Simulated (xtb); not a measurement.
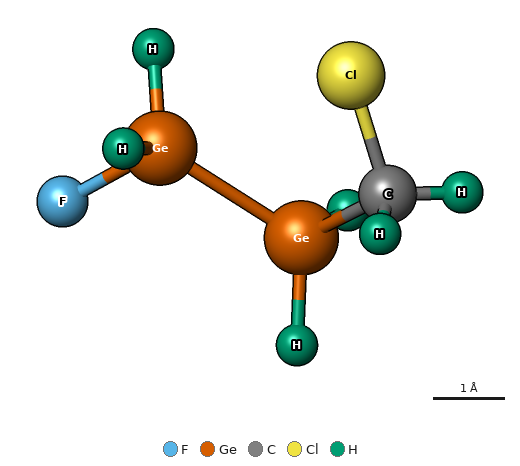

The structure (ball-and-stick view, seen at a tilt). Sticks mark near contacts. Bond lengths as drawn: C–Cl 1.78 Å, C–Ge 1.99 Å, C–H 1.09 Å, F–Ge 1.77 Å, Ge–Ge 2.41 Å and Ge–H 1.51 Å.

**Frequency calculation, with input and output: CH6ClFGe2 (part 1 of 2)**

- system: CH6ClFGe2, SMILES [F][GeH2][GeH2][CH2]Cl
- method: GFN2-xTB (xtb 6.7.1 later snapshot)

The geometry was optimised with GFN2-xTB.

Input (mol.xyz)
```
11

F     -0.95915     2.09178     2.18983
Ge    -0.77254     1.42909     0.56322
Ge     0.17452    -0.77718     0.70393
C      0.85122    -1.05325    -1.14883
Cl    -0.25420    -0.09855    -2.17028
H      0.08146     2.51021    -0.06260
H     -2.19699     1.54866     0.07276
H      1.27423    -1.05664     1.70634
H     -0.86517    -1.84510     0.94999
H      0.81205    -2.08317    -1.49251
H      1.85457    -0.66585    -1.31188
```

File xtb.inp
```
$hess
   step=0.001
$end
```

Launch command:
```bash
xtb mol.xyz -I xtb.inp --gfn 2 -c 0 --hess > xtb.out
```

What the program printed
```
* xtb version 6.7.1
   ID    Z sym.   atoms
    1    9 F      1
    2   32 Ge     2, 3
    3    6 C      4
    4   17 Cl     5
    5    1 H      6-11

           -------------------------------------------------
          |                Calculation Setup                |
           -------------------------------------------------

          program call               : xtb mol.xyz -I xtb.inp --gfn 2 -c 0 --hess
          coordinate file            : mol.xyz
          omp threads                :                     1

           -------------------------------------------------
          |                 G F N 2 - x T B                 |
           -------------------------------------------------

      * Hamiltonian:
        H0-scaling (s, p, d)           1.850000    2.230000    2.230000
        zeta-weighting                 0.500000
      * Dispersion:
        s8                             2.700000
        a1                             0.520000
        a2                             5.000000
        s9                             5.000000
      * Repulsion:
        kExp                           1.500000    1.000000
        rExp                           1.000000
      * Coulomb:
        alpha                          2.000000
        third order                    shell-resolved
        anisotropic                    true
        a3                             3.000000
        a5                             4.000000
        cn-shift                       1.200000
        cn-exp                         4.000000
        max-rad                        5.000000

          ...................................................
          :                      SETUP                      :
          :.................................................:
          :  # basis functions                  44          :
          :  # atomic orbitals                  41          :
          :  # shells                           19          :
          :  # electrons                        32          :
          :  max. iterations                   250          :
          :  Hamiltonian                  GFN2-xTB          :
          :  restarted?                      false          :
          :  GBSA solvation                  false          :
          :  PC potential                    false          :
          :  electronic temp.          300.0000000     K    :
          :  accuracy                    1.0000000          :
          :  -> integral cutoff          0.2500000E+02      :
          :  -> integral neglect         0.1000000E-07      :
          :  -> SCF convergence          0.1000000E-05 Eh   :
          :  -> wf. convergence          0.1000000E-03 e    :
          :  Broyden damping             0.4000000          :
          :  net charge                          0          :
          :  unpaired electrons                  0          :
          ...................................................

 iter      E             dE          RMSdq      gap      omega  full diag
   1    -18.3329079 -0.183329E+02  0.769E+00    5.07       0.0  T
   2    -18.3734489 -0.405410E-01  0.770E+00    5.69       1.0  T
   3    -18.4498699 -0.764210E-01  0.358E+00    5.87       1.0  T
   4    -18.4068238  0.430461E-01  0.361E+00    5.74       1.0  T
   5    -18.4517999 -0.449761E-01  0.565E-01    5.83       1.0  T
   6    -18.4524011 -0.601263E-03  0.257E-01    5.82       1.0  T
   7    -18.4524528 -0.516486E-04  0.103E-01    5.82       1.0  T
   8    -18.4524550 -0.222556E-05  0.577E-02    5.81       1.0  T
   9    -18.4524622 -0.716066E-05  0.167E-02    5.82       1.8  T
  10    -18.4524626 -0.384260E-06  0.540E-03    5.82       5.6  T
  11    -18.4524627 -0.111350E-06  0.374E-03    5.82       8.1  T
  12    -18.4524627 -0.364300E-07  0.183E-03    5.82      16.5  T
  13    -18.4524627 -0.505537E-08  0.450E-04    5.82      67.0  T
  14    -18.4524627 -0.414332E-09  0.251E-04    5.82     119.9  T

   *** convergence criteria satisfied after 14 iterations ***

         #    Occupation            Energy/Eh            Energy/eV
      -------------------------------------------------------------
         1        2.0000           -1.0699688             -29.1153
       ...           ...                  ...                  ...
        10        2.0000           -0.4810741             -13.0907
        11        2.0000           -0.4764976             -12.9662
        12        2.0000           -0.4612722             -12.5519
        13        2.0000           -0.4444758             -12.0948
        14        2.0000           -0.4322714             -11.7627
        15        2.0000           -0.4217148             -11.4754
        16        2.0000           -0.4171154             -11.3503 (HOMO)
        17                         -0.2033955              -5.5347 (LUMO)
        18                         -0.1826636              -4.9705
        19                         -0.1653653              -4.4998
        20                         -0.1426915              -3.8828
        21                         -0.1046206              -2.8469
       ...                                ...                  ...
        41                          1.4312387              38.9460
      -------------------------------------------------------------
                  HL-Gap            0.2137199 Eh            5.8156 eV
             Fermi-level           -0.3102554 Eh           -8.4425 eV

 SCC (total)                   0 d,  0 h,  0 min,  0.013 sec
 SCC setup                      ...        0 min,  0.000 sec (  0.778%)
 Dispersion                     ...        0 min,  0.000 sec (  0.435%)
 classical contributions        ...        0 min,  0.000 sec (  0.090%)
 integral evaluation            ...        0 min,  0.002 sec ( 12.423%)
 iterations                     ...        0 min,  0.008 sec ( 60.089%)
 molecular gradient             ...        0 min,  0.003 sec ( 25.238%)
 printout                       ...        0 min,  0.000 sec (  0.831%)

         :::::::::::::::::::::::::::::::::::::::::::::::::::::
         ::                     SUMMARY                     ::
         :::::::::::::::::::::::::::::::::::::::::::::::::::::
         :: total energy             -18.380297447453 Eh    ::
         :: gradient norm              0.000041268450 Eh/a0 ::
         :: HOMO-LUMO gap              5.815615543991 eV    ::
         ::.................................................::
         :: SCC energy               -18.452446578983 Eh    ::
         :: -> isotropic ES            0.009421038250 Eh    ::
         :: -> anisotropic ES          0.001434471286 Eh    ::
         :: -> anisotropic XC          0.003514902719 Eh    ::
         :: -> dispersion             -0.007760967838 Eh    ::
         :: repulsion energy           0.072149131530 Eh    ::
         :: add. restraining           0.000000000000 Eh    ::
         :: total charge              -0.000000000000 e     ::
         :::::::::::::::::::::::::::::::::::::::::::::::::::::

           -------------------------------------------------
          |                Numerical Hessian                |
           -------------------------------------------------
step length          :   0.00100
SCC accuracy         :   0.30000
Hessian scale factor :   1.00000
frozen atoms in %    :   0.00000    0
RMS gradient         :   0.00004
estimated CPU  time      0.01 min

writing file <hessian>, containing the non-mass-weighted Hessian matrix in atomic units (Eₕ/Bohr²).

 projected vibrational frequencies (cm⁻¹)
eigval :       -0.00    -0.00     0.00     0.00     0.00     0.00
eigval :       32.72    62.72    75.73   125.34   184.33   251.48
eigval :      290.61   390.11   462.05   521.16   577.01   584.67
eigval :      612.41   676.71   707.86   733.98   783.67   840.54
eigval :     1060.77  1146.08  1412.70  1834.10  1875.79  1914.49
eigval :     1951.58  2979.61  2995.74
           -------------------------------------------------
          |                Property Printout                |
           -------------------------------------------------

    * Orbital Energies and Occupations

         #    Occupation            Energy/Eh            Energy/eV
      -------------------------------------------------------------
         1        2.0000           -1.0699686             -29.1153
       ...           ...                  ...                  ...
         4        2.0000           -0.6277381             -17.0816
         5        2.0000           -0.6066684             -16.5083
         6        2.0000           -0.5292075             -14.4005
         7        2.0000           -0.5194195             -14.1341
         8        2.0000           -0.4882547             -13.2861
         9        2.0000           -0.4845991             -13.1866
        10        2.0000           -0.4810743             -13.0907
        11        2.0000           -0.4764977             -12.9662
        12        2.0000           -0.4612725             -12.5519
        13        2.0000           -0.4444751             -12.0948
        14        2.0000           -0.4322716             -11.7627
        15        2.0000           -0.4217149             -11.4754
        16        2.0000           -0.4171153             -11.3503 (HOMO)
        17                         -0.2033954              -5.5347 (LUMO)
        18                         -0.1826634              -4.9705
        19                         -0.1653667              -4.4999
        20                         -0.1426913              -3.8828
        21                         -0.1046199              -2.8469
        22                         -0.0828481              -2.2544
        23                         -0.0322412              -0.8773
        24                         -0.0077863              -0.2119
        25                         -0.0037509              -0.1021
        26                          0.0035372               0.0963
        27                          0.0052347               0.1424
       ...                                ...                  ...
        41                          1.4312390              38.9460
      -------------------------------------------------------------
                  HL-Gap            0.2137199 Eh            5.8156 eV
             Fermi-level           -0.3102553 Eh           -8.4425 eV

     #   Z          covCN         q      C6AA      α(0)
     1   9          0.714    -0.294    12.267     4.136
     2  32          3.584     0.244   167.576    23.283
     3  32          3.873     0.123   169.125    23.338
     4   6          3.620    -0.043    21.817     6.735
     5  17          1.112    -0.154   104.007    15.603
     6   1          0.935    -0.000     3.063     2.736
     7   1          0.935     0.004     2.994     2.705
     8   1          0.935     0.003     3.007     2.711
     9   1          0.935    -0.008     3.191     2.793
    10   1          0.925     0.064     2.157     2.297
    11   1          0.925     0.062     2.178     2.308

 Mol. C6AA /au·bohr⁶  :       2906.558280
 Mol. C8AA /au·bohr⁸  :     149821.391840
 Mol. α(0) /au        :         88.644103
```

Cost: the xtb run behind this (11 atoms in its input) needed 0.61 s on one thread of Arm Neoverse N1. The host was shared with other jobs.
